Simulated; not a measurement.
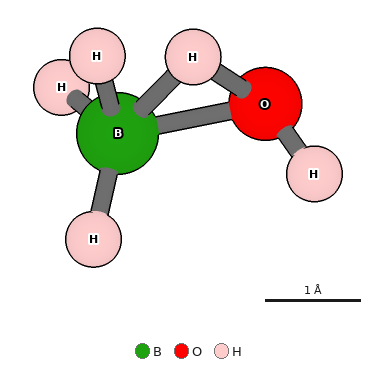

Fig. 1: The structure as given in the input (ball-and-stick view, seen at an oblique angle).

BH₅O: molecular dynamics (part 1 of 4)

BH₅O, computed with RKS B3LYP/def2-SVPD.

It belongs to a series of runs on one base structure; here: dynamics from the highest image of the converged band.

**The input**
```yaml
crystal:
  periodic: [false, false, false]
  atoms:
    - { symbol: B, position_ang: [-0.00496, 0.222886, 0.111327] }
    - { symbol: O, position_ang: [0.057774, -0.100382, 1.664409] }
    - { symbol: H, position_ang: [-0.798095, -0.399105, 1.994757] }
    - { symbol: H, position_ang: [1.022809, -0.045764, -0.448325] }
    - { symbol: H, position_ang: [-1.067062, -0.039336, -0.39025] }
    - { symbol: H, position_ang: [0.005215, 1.557118, 0.302629] }
    - { symbol: H, position_ang: [-0.003982, 1.085384, 1.221053] }
basis:
  gaussian: { orbitals: def2-SVPD }
hamiltonian:
  xc: b3lyp
md:
  timestep: 0.5
  n_steps: 200
  ensemble: nve
  temperature: 300.0
  initial_velocities: maxwell_boltzmann
  seed: 9789
```

Machine: 2 threads of AMD EPYC (Zen 3), 24 GiB of memory available, shared host.

Command:
```bash
dft run input.yaml --threads 2 --pin off --max-ram 3072MiB --backend cpu --events-out ev --progress --plain --runs-dir out
```

**What the program printed**
```
Engine: dft, x86_64-unknown-linux-gnu
Functional definition: B3LYP
  parameter a0 = 0.2
  parameter ax = 0.72
  parameter ac = 0.81
  exchange = (1 - a0 - ax)*slater_x + ax*b88_x + a0*exact_x
  correlation = (1 - ac)*vwn_rpa_c + ac*lyp_c
664 factors; their error is unknown
mean field evaluation 1: about -2797.5461 eV, gradient 4.6e1 eV
mean field evaluation 2: about -2789.4480 eV, gradient 8.1e1 eV
mean field evaluation 4: about -2801.6295 eV, gradient 2.2e0 eV
mean field evaluation 8: about -2801.6388 eV, gradient 1.9e-2 eV
mean field -2801.63878870 eV, -102.9583264657 hartree, gradient 2.0e-5 eV, S^2 0.000000; 0 other end points of the search recorded, 0 dependent functions left out
the calculation of the forces begins
reference -2801.63901364 eV, -102.9583347321 hartree; 9, 9 occupied and 74, 74 virtual orbitals, 664 factors
md step     0: t =     0.00 fs  T =   300.0 K  F+E_penalty+E_count = -2801.63878870 eV  E_kin = 0.193890 eV  conserved = -2801.44489870 eV  (26 SCF iters)
these checks for a lower state are left out or cut short: starts, cluster_reference, orbital_swaps, neighbouring_geometries, increment
664 factors; their error is unknown
mean field evaluation 16: about -2801.6378 eV, gradient 4.0e-3 eV
mean field -2801.63386465 eV, -102.9581455102 hartree, gradient 1.1e-5 eV, S^2 0.000000; 0 other end points of the search recorded, 0 dependent functions left out
the calculation of the forces begins
reference -2801.63408947 eV, -102.9581537723 hartree; 9, 9 occupied and 74, 74 virtual orbitals, 664 factors
md step     1: t =     0.50 fs  T =   292.5 K  F+E_penalty+E_count = -2801.63386465 eV  E_kin = 0.189066 eV  conserved = -2801.44479851 eV  (31 SCF iters)
[... from here on the SCF iterations and repeated set-up lines of each step are left out, up to the last step ...]
md step     2: t =     1.00 fs  T =   272.3 K  F+E_penalty+E_count = -2801.62038568 eV  E_kin = 0.175960 eV  conserved = -2801.44442593 eV  (31 SCF iters)
md step     3: t =     1.50 fs  T =   248.0 K  F+E_penalty+E_count = -2801.60424909 eV  E_kin = 0.160286 eV  conserved = -2801.44396346 eV  (31 SCF iters)
md step     4: t =     2.00 fs  T =   230.4 K  F+E_penalty+E_count = -2801.59259931 eV  E_kin = 0.148911 eV  conserved = -2801.44368790 eV  (31 SCF iters)
md step     5: t =     2.50 fs  T =   225.8 K  F+E_penalty+E_count = -2801.58969328 eV  E_kin = 0.145938 eV  conserved = -2801.44375547 eV  (31 SCF iters)
md step     6: t =     3.00 fs  T =   232.9 K  F+E_penalty+E_count = -2801.59460024 eV  E_kin = 0.150535 eV  conserved = -2801.44406543 eV  (31 SCF iters)
md step     7: t =     3.50 fs  T =   244.9 K  F+E_penalty+E_count = -2801.60265987 eV  E_kin = 0.158298 eV  conserved = -2801.44436224 eV  (30 SCF iters)
md step     8: t =     4.00 fs  T =   255.0 K  F+E_penalty+E_count = -2801.60926459 eV  E_kin = 0.164812 eV  conserved = -2801.44445262 eV  (31 SCF iters)
md step     9: t =     4.50 fs  T =   260.8 K  F+E_penalty+E_count = -2801.61285468 eV  E_kin = 0.168544 eV  conserved = -2801.44431022 eV  (32 SCF iters)
md step    10: t =     5.00 fs  T =   265.3 K  F+E_penalty+E_count = -2801.61546608 eV  E_kin = 0.171435 eV  conserved = -2801.44403084 eV  (32 SCF iters)
md step    11: t =     5.50 fs  T =   274.8 K  F+E_penalty+E_count = -2801.62136231 eV  E_kin = 0.177623 eV  conserved = -2801.44373935 eV  (32 SCF iters)
md step    12: t =     6.00 fs  T =   296.4 K  F+E_penalty+E_count = -2801.63510878 eV  E_kin = 0.191578 eV  conserved = -2801.44353105 eV  (31 SCF iters)
md step    13: t =     6.50 fs  T =   335.1 K  F+E_penalty+E_count = -2801.66003150 eV  E_kin = 0.216574 eV  conserved = -2801.44345735 eV  (31 SCF iters)
md step    14: t =     7.00 fs  T =   392.7 K  F+E_penalty+E_count = -2801.69736092 eV  E_kin = 0.253830 eV  conserved = -2801.44353067 eV  (31 SCF iters)
md step    15: t =     7.50 fs  T =   467.8 K  F+E_penalty+E_count = -2801.74604023 eV  E_kin = 0.302313 eV  conserved = -2801.44372719 eV  (32 SCF iters)
md step    16: t =     8.00 fs  T =   555.8 K  F+E_penalty+E_count = -2801.80316649 eV  E_kin = 0.359184 eV  conserved = -2801.44398239 eV  (28 SCF iters)
md step    17: t =     8.50 fs  T =   651.2 K  F+E_penalty+E_count = -2801.86509587 eV  E_kin = 0.420903 eV  conserved = -2801.44419318 eV  (32 SCF iters)
md step    18: t =     9.00 fs  T =   750.2 K  F+E_penalty+E_count = -2801.92910636 eV  E_kin = 0.484855 eV  conserved = -2801.44425156 eV  (32 SCF iters)
md step    19: t =     9.50 fs  T =   852.4 K  F+E_penalty+E_count = -2801.99501666 eV  E_kin = 0.550894 eV  conserved = -2801.44412313 eV  (32 SCF iters)
md step    20: t =    10.00 fs  T =   961.9 K  F+E_penalty+E_count = -2802.06557101 eV  E_kin = 0.621653 eV  conserved = -2801.44391757 eV  (31 SCF iters)
md step    21: t =    10.50 fs  T =  1084.3 K  F+E_penalty+E_count = -2802.14464060 eV  E_kin = 0.700796 eV  conserved = -2801.44384485 eV  (32 SCF iters)
md step    22: t =    11.00 fs  T =  1222.3 K  F+E_penalty+E_count = -2802.23400886 eV  E_kin = 0.789970 eV  conserved = -2801.44403881 eV  (31 SCF iters)
md step    23: t =    11.50 fs  T =  1372.2 K  F+E_penalty+E_count = -2802.33129740 eV  E_kin = 0.886864 eV  conserved = -2801.44443357 eV  (31 SCF iters)
md step    24: t =    12.00 fs  T =  1525.5 K  F+E_penalty+E_count = -2802.43079256 eV  E_kin = 0.985942 eV  conserved = -2801.44485073 eV  (31 SCF iters)
md step    25: t =    12.50 fs  T =  1672.4 K  F+E_penalty+E_count = -2802.52604121 eV  E_kin = 1.080881 eV  conserved = -2801.44515989 eV  (29 SCF iters)
md step    26: t =    13.00 fs  T =  1805.1 K  F+E_penalty+E_count = -2802.61197158 eV  E_kin = 1.166661 eV  conserved = -2801.44531070 eV  (30 SCF iters)
md step    27: t =    13.50 fs  T =  1919.6 K  F+E_penalty+E_count = -2802.68591043 eV  E_kin = 1.240629 eV  conserved = -2801.44528148 eV  (31 SCF iters)
md step    28: t =    14.00 fs  T =  2016.0 K  F+E_penalty+E_count = -2802.74803894 eV  E_kin = 1.302958 eV  conserved = -2801.44508128 eV  (31 SCF iters)
md step    29: t =    14.50 fs  T =  2098.8 K  F+E_penalty+E_count = -2802.80125569 eV  E_kin = 1.356472 eV  conserved = -2801.44478408 eV  (31 SCF iters)
md step    30: t =    15.00 fs  T =  2174.7 K  F+E_penalty+E_count = -2802.85000921 eV  E_kin = 1.405490 eV  conserved = -2801.44451893 eV  (31 SCF iters)
md step    31: t =    15.50 fs  T =  2249.5 K  F+E_penalty+E_count = -2802.89828956 eV  E_kin = 1.453877 eV  conserved = -2801.44441222 eV  (31 SCF iters)
md step    32: t =    16.00 fs  T =  2325.7 K  F+E_penalty+E_count = -2802.94765438 eV  E_kin = 1.503126 eV  conserved = -2801.44452883 eV  (32 SCF iters)
md step    33: t =    16.50 fs  T =  2400.4 K  F+E_penalty+E_count = -2802.99622078 eV  E_kin = 1.551385 eV  conserved = -2801.44483601 eV  (29 SCF iters)
md step    34: t =    17.00 fs  T =  2466.4 K  F+E_penalty+E_count = -2803.03921098 eV  E_kin = 1.594016 eV  conserved = -2801.44519490 eV  (28 SCF iters)
md step    35: t =    17.50 fs  T =  2515.5 K  F+E_penalty+E_count = -2803.07114966 eV  E_kin = 1.625753 eV  conserved = -2801.44539642 eV  (25 SCF iters)
md step    36: t =    18.00 fs  T =  2543.4 K  F+E_penalty+E_count = -2803.08907503 eV  E_kin = 1.643811 eV  conserved = -2801.44526395 eV  (28 SCF iters)
md step    37: t =    18.50 fs  T =  2553.5 K  F+E_penalty+E_count = -2803.09512420 eV  E_kin = 1.650324 eV  conserved = -2801.44479983 eV  (28 SCF iters)
md step    38: t =    19.00 fs  T =  2556.2 K  F+E_penalty+E_count = -2803.09634494 eV  E_kin = 1.652091 eV  conserved = -2801.44425444 eV  (28 SCF iters)
md step    39: t =    19.50 fs  T =  2563.6 K  F+E_penalty+E_count = -2803.10085385 eV  E_kin = 1.656866 eV  conserved = -2801.44398807 eV  (28 SCF iters)
md step    40: t =    20.00 fs  T =  2581.4 K  F+E_penalty+E_count = -2803.11251795 eV  E_kin = 1.668346 eV  conserved = -2801.44417205 eV  (28 SCF iters)
md step    41: t =    20.50 fs  T =  2605.3 K  F+E_penalty+E_count = -2803.12844647 eV  E_kin = 1.683810 eV  conserved = -2801.44463686 eV  (29 SCF iters)
md step    42: t =    21.00 fs  T =  2625.0 K  F+E_penalty+E_count = -2803.14152704 eV  E_kin = 1.696510 eV  conserved = -2801.44501665 eV  (29 SCF iters)
md step    43: t =    21.50 fs  T =  2631.6 K  F+E_penalty+E_count = -2803.14587561 eV  E_kin = 1.700828 eV  conserved = -2801.44504723 eV  (30 SCF iters)
md step    44: t =    22.00 fs  T =  2624.3 K  F+E_penalty+E_count = -2803.14084080 eV  E_kin = 1.696104 eV  conserved = -2801.44473674 eV  (29 SCF iters)
md step    45: t =    22.50 fs  T =  2609.9 K  F+E_penalty+E_count = -2803.13107137 eV  E_kin = 1.686793 eV  conserved = -2801.44427830 eV  (30 SCF iters)
md step    46: t =    23.00 fs  T =  2599.0 K  F+E_penalty+E_count = -2803.12364557 eV  E_kin = 1.679749 eV  conserved = -2801.44389625 eV  (29 SCF iters)
md step    47: t =    23.50 fs  T =  2600.6 K  F+E_penalty+E_count = -2803.12452959 eV  E_kin = 1.680776 eV  conserved = -2801.44375389 eV  (29 SCF iters)
md step    48: t =    24.00 fs  T =  2618.0 K  F+E_penalty+E_count = -2803.13594680 eV  E_kin = 1.692036 eV  conserved = -2801.44391095 eV  (28 SCF iters)
md step    49: t =    24.50 fs  T =  2647.5 K  F+E_penalty+E_count = -2803.15539157 eV  E_kin = 1.711076 eV  conserved = -2801.44431539 eV  (30 SCF iters)
md step    50: t =    25.00 fs  T =  2679.3 K  F+E_penalty+E_count = -2803.17643219 eV  E_kin = 1.731610 eV  conserved = -2801.44482180 eV  (31 SCF iters)
md step    51: t =    25.50 fs  T =  2701.3 K  F+E_penalty+E_count = -2803.19108581 eV  E_kin = 1.745875 eV  conserved = -2801.44521061 eV  (30 SCF iters)
md step    52: t =    26.00 fs  T =  2704.7 K  F+E_penalty+E_count = -2803.19333158 eV  E_kin = 1.748077 eV  conserved = -2801.44525463 eV  (30 SCF iters)
md step    53: t =    26.50 fs  T =  2688.7 K  F+E_penalty+E_count = -2803.18258128 eV  E_kin = 1.737722 eV  conserved = -2801.44485957 eV  (25 SCF iters)
md step    54: t =    27.00 fs  T =  2662.4 K  F+E_penalty+E_count = -2803.16493427 eV  E_kin = 1.720727 eV  conserved = -2801.44420696 eV  (30 SCF iters)
md step    55: t =    27.50 fs  T =  2640.5 K  F+E_penalty+E_count = -2803.15029119 eV  E_kin = 1.706586 eV  conserved = -2801.44370471 eV  (30 SCF iters)
md step    56: t =    28.00 fs  T =  2634.3 K  F+E_penalty+E_count = -2803.14624015 eV  E_kin = 1.702552 eV  conserved = -2801.44368791 eV  (28 SCF iters)
md step    57: t =    28.50 fs  T =  2644.3 K  F+E_penalty+E_count = -2803.15311570 eV  E_kin = 1.708988 eV  conserved = -2801.44412722 eV  (28 SCF iters)
md step    58: t =    29.00 fs  T =  2660.9 K  F+E_penalty+E_count = -2803.16439444 eV  E_kin = 1.719727 eV  conserved = -2801.44466723 eV  (28 SCF iters)
md step    59: t =    29.50 fs  T =  2672.0 K  F+E_penalty+E_count = -2803.17188547 eV  E_kin = 1.726937 eV  conserved = -2801.44494892 eV  (28 SCF iters)
md step    60: t =    30.00 fs  T =  2671.0 K  F+E_penalty+E_count = -2803.17114330 eV  E_kin = 1.726287 eV  conserved = -2801.44485664 eV  (29 SCF iters)
md step    61: t =    30.50 fs  T =  2659.6 K  F+E_penalty+E_count = -2803.16339322 eV  E_kin = 1.718881 eV  conserved = -2801.44451228 eV  (29 SCF iters)
md step    62: t =    31.00 fs  T =  2645.4 K  F+E_penalty+E_count = -2803.15383099 eV  E_kin = 1.709702 eV  conserved = -2801.44412900 eV  (28 SCF iters)
md step    63: t =    31.50 fs  T =  2637.3 K  F+E_penalty+E_count = -2803.14837340 eV  E_kin = 1.704490 eV  conserved = -2801.44388332 eV  (28 SCF iters)
md step    64: t =    32.00 fs  T =  2641.2 K  F+E_penalty+E_count = -2803.15084916 eV  E_kin = 1.706990 eV  conserved = -2801.44385938 eV  (30 SCF iters)
md step    65: t =    32.50 fs  T =  2657.5 K  F+E_penalty+E_count = -2803.16160088 eV  E_kin = 1.717556 eV  conserved = -2801.44404440 eV  (30 SCF iters)
md step    66: t =    33.00 fs  T =  2681.9 K  F+E_penalty+E_count = -2803.17766414 eV  E_kin = 1.733321 eV  conserved = -2801.44434311 eV  (31 SCF iters)
md step    67: t =    33.50 fs  T =  2707.2 K  F+E_penalty+E_count = -2803.19427878 eV  E_kin = 1.749664 eV  conserved = -2801.44461445 eV  (31 SCF iters)
md step    68: t =    34.00 fs  T =  2726.9 K  F+E_penalty+E_count = -2803.20712792 eV  E_kin = 1.762396 eV  conserved = -2801.44473193 eV  (30 SCF iters)
md step    69: t =    34.50 fs  T =  2738.1 K  F+E_penalty+E_count = -2803.21431492 eV  E_kin = 1.769661 eV  conserved = -2801.44465429 eV  (30 SCF iters)
md step    70: t =    35.00 fs  T =  2742.6 K  F+E_penalty+E_count = -2803.21702095 eV  E_kin = 1.772574 eV  conserved = -2801.44444672 eV  (29 SCF iters)
md step    71: t =    35.50 fs  T =  2745.3 K  F+E_penalty+E_count = -2803.21852479 eV  E_kin = 1.774292 eV  conserved = -2801.44423246 eV  (25 SCF iters)
md step    72: t =    36.00 fs  T =  2751.3 K  F+E_penalty+E_count = -2803.22226840 eV  E_kin = 1.778134 eV  conserved = -2801.44413485 eV  (29 SCF iters)
md step    73: t =    36.50 fs  T =  2762.9 K  F+E_penalty+E_count = -2803.22988547 eV  E_kin = 1.785650 eV  conserved = -2801.44423574 eV  (29 SCF iters)
md step    74: t =    37.00 fs  T =  2778.0 K  F+E_penalty+E_count = -2803.23994036 eV  E_kin = 1.795423 eV  conserved = -2801.44451713 eV  (30 SCF iters)
md step    75: t =    37.50 fs  T =  2790.4 K  F+E_penalty+E_count = -2803.24825213 eV  E_kin = 1.803421 eV  conserved = -2801.44483117 eV  (30 SCF iters)
md step    76: t =    38.00 fs  T =  2793.0 K  F+E_penalty+E_count = -2803.25011189 eV  E_kin = 1.805118 eV  conserved = -2801.44499366 eV  (30 SCF iters)
md step    77: t =    38.50 fs  T =  2782.1 K  F+E_penalty+E_count = -2803.24301684 eV  E_kin = 1.798091 eV  conserved = -2801.44492594 eV  (30 SCF iters)
md step    78: t =    39.00 fs  T =  2759.1 K  F+E_penalty+E_count = -2803.22788624 eV  E_kin = 1.783191 eV  conserved = -2801.44469554 eV  (30 SCF iters)
md step    79: t =    39.50 fs  T =  2728.9 K  F+E_penalty+E_count = -2803.20812497 eV  E_kin = 1.763686 eV  conserved = -2801.44443861 eV  (29 SCF iters)
md step    80: t =    40.00 fs  T =  2697.4 K  F+E_penalty+E_count = -2803.18760592 eV  E_kin = 1.743345 eV  conserved = -2801.44426091 eV  (29 SCF iters)
md step    81: t =    40.50 fs  T =  2668.8 K  F+E_penalty+E_count = -2803.16905340 eV  E_kin = 1.724868 eV  conserved = -2801.44418578 eV  (30 SCF iters)
md step    82: t =    41.00 fs  T =  2645.0 K  F+E_penalty+E_count = -2803.15363955 eV  E_kin = 1.709471 eV  conserved = -2801.44416823 eV  (29 SCF iters)
md step    83: t =    41.50 fs  T =  2626.4 K  F+E_penalty+E_count = -2803.14160947 eV  E_kin = 1.697452 eV  conserved = -2801.44415753 eV  (31 SCF iters)
md step    84: t =    42.00 fs  T =  2613.1 K  F+E_penalty+E_count = -2803.13300225 eV  E_kin = 1.688837 eV  conserved = -2801.44416533 eV  (30 SCF iters)
md step    85: t =    42.50 fs  T =  2604.4 K  F+E_penalty+E_count = -2803.12750320 eV  E_kin = 1.683243 eV  conserved = -2801.44426031 eV  (30 SCF iters)
md step    86: t =    43.00 fs  T =  2598.0 K  F+E_penalty+E_count = -2803.12356593 eV  E_kin = 1.679110 eV  conserved = -2801.44445595 eV  (29 SCF iters)
md step    87: t =    43.50 fs  T =  2589.8 K  F+E_penalty+E_count = -2803.11838183 eV  E_kin = 1.673764 eV  conserved = -2801.44461741 eV  (29 SCF iters)
md step    88: t =    44.00 fs  T =  2576.7 K  F+E_penalty+E_count = -2803.10989641 eV  E_kin = 1.665342 eV  conserved = -2801.44455409 eV  (25 SCF iters)
md step    89: t =    44.50 fs  T =  2561.1 K  F+E_penalty+E_count = -2803.09946838 eV  E_kin = 1.655228 eV  conserved = -2801.44424052 eV  (30 SCF iters)
md step    90: t =    45.00 fs  T =  2550.2 K  F+E_penalty+E_count = -2803.09209590 eV  E_kin = 1.648206 eV  conserved = -2801.44389018 eV  (30 SCF iters)
md step    91: t =    45.50 fs  T =  2552.2 K  F+E_penalty+E_count = -2803.09323821 eV  E_kin = 1.649475 eV  conserved = -2801.44376309 eV  (30 SCF iters)
md step    92: t =    46.00 fs  T =  2570.1 K  F+E_penalty+E_count = -2803.10498541 eV  E_kin = 1.661063 eV  conserved = -2801.44392240 eV  (30 SCF iters)
md step    93: t =    46.50 fs  T =  2600.7 K  F+E_penalty+E_count = -2803.12503040 eV  E_kin = 1.680812 eV  conserved = -2801.44421819 eV  (29 SCF iters)
md step    94: t =    47.00 fs  T =  2637.0 K  F+E_penalty+E_count = -2803.14877781 eV  E_kin = 1.704311 eV  conserved = -2801.44446728 eV  (29 SCF iters)
md step    95: t =    47.50 fs  T =  2672.9 K  F+E_penalty+E_count = -2803.17210157 eV  E_kin = 1.727509 eV  conserved = -2801.44459227 eV  (29 SCF iters)
md step    96: t =    48.00 fs  T =  2704.8 K  F+E_penalty+E_count = -2803.19269134 eV  E_kin = 1.748085 eV  conserved = -2801.44460643 eV  (29 SCF iters)
md step    97: t =    48.50 fs  T =  2731.7 K  F+E_penalty+E_count = -2803.21003614 eV  E_kin = 1.765499 eV  conserved = -2801.44453755 eV  (29 SCF iters)
md step    98: t =    49.00 fs  T =  2755.1 K  F+E_penalty+E_count = -2803.22504821 eV  E_kin = 1.780643 eV  conserved = -2801.44440558 eV  (29 SCF iters)
md step    99: t =    49.50 fs  T =  2777.9 K  F+E_penalty+E_count = -2803.23965406 eV  E_kin = 1.795384 eV  conserved = -2801.44427014 eV  (29 SCF iters)
md step   100: t =    50.00 fs  T =  2802.9 K  F+E_penalty+E_count = -2803.25575479 eV  E_kin = 1.811494 eV  conserved = -2801.44426054 eV  (29 SCF iters)
md step   101: t =    50.50 fs  T =  2829.6 K  F+E_penalty+E_count = -2803.27326628 eV  E_kin = 1.828774 eV  conserved = -2801.44449245 eV  (29 SCF iters)
md step   102: t =    51.00 fs  T =  2852.5 K  F+E_penalty+E_count = -2803.28850665 eV  E_kin = 1.843583 eV  conserved = -2801.44492383 eV  (30 SCF iters)
md step   103: t =    51.50 fs  T =  2861.9 K  F+E_penalty+E_count = -2803.29496855 eV  E_kin = 1.849648 eV  conserved = -2801.44532059 eV  (30 SCF iters)
md step   104: t =    52.00 fs  T =  2849.3 K  F+E_penalty+E_count = -2803.28687604 eV  E_kin = 1.841471 eV  conserved = -2801.44540512 eV  (30 SCF iters)
md step   105: t =    52.50 fs  T =  2813.4 K  F+E_penalty+E_count = -2803.26332857 eV  E_kin = 1.818271 eV  conserved = -2801.44505725 eV  (26 SCF iters)
md step   106: t =    53.00 fs  T =  2762.8 K  F+E_penalty+E_count = -2803.23002206 eV  E_kin = 1.785602 eV  conserved = -2801.44441968 eV  (30 SCF iters)
md step   107: t =    53.50 fs  T =  2712.6 K  F+E_penalty+E_count = -2803.19697581 eV  E_kin = 1.753139 eV  conserved = -2801.44383632 eV  (29 SCF iters)
md step   108: t =    54.00 fs  T =  2676.2 K  F+E_penalty+E_count = -2803.17327128 eV  E_kin = 1.729638 eV  conserved = -2801.44363307 eV  (30 SCF iters)
md step   109: t =    54.50 fs  T =  2658.6 K  F+E_penalty+E_count = -2803.16213029 eV  E_kin = 1.718247 eV  conserved = -2801.44388365 eV  (30 SCF iters)
```

Timing: the B3LYP/def2-SVPD dynamics run behind this (7 atoms in its input) took 2.1 min (wall time) on 2 threads of AMD EPYC 7B13 (Zen 3). The machine was shared with other jobs. The program was a development build.
